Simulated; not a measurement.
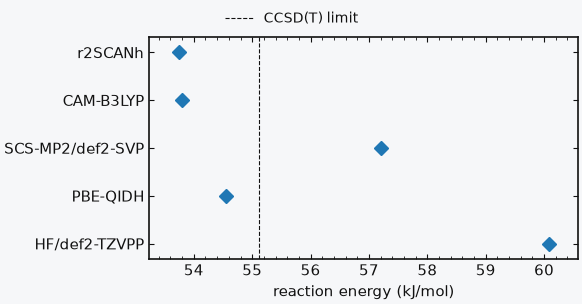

Electronic reaction energy of SiNH₅Se (N[SiH2][SeH]) + PH₃ (P) → SiPNH₆ (N[SiH2]P) + H₂Se ([SeH2]) (SMILES in brackets) at several levels (functionals in def2-TZVPP unless a basis is named), isolated molecules at PBE0-D4 triple-zeta geometries, minima by their frequencies, no zero-point or thermal terms. The line is frozen-core CCSD(T) at the basis limit (MP2 extrapolated from triple and quadruple zeta, plus CCSD(T) less MP2 in a smaller set). PBE-QIDH holds a correlation term that converges slowly with the basis, so part of the distance to the limit is basis error. No dispersion term is added to PBE-QIDH. The distance of SCS-MP2/def2-SVP to the limit includes basis error.

### What range do the values span, the line included?

From 53.7 kJ/mol (r2SCANh) to 60.1 kJ/mol (HF/def2-TZVPP).

### What do zero-point energy and temperature add?

Zero-point change −4.1 kJ/mol; at 298.15 K and 1 bar the CCSD(T) limit plus thermal terms gives an enthalpy of reaction of 52.0 and a free energy of 49.1 kJ/mol (harmonic PBE0-D4 modes, ideal gas).

Known limits of this run: no scalar relativity up to krypton; outer-core shells are correlated without core-valence functions, which makes the correlated values less sure.
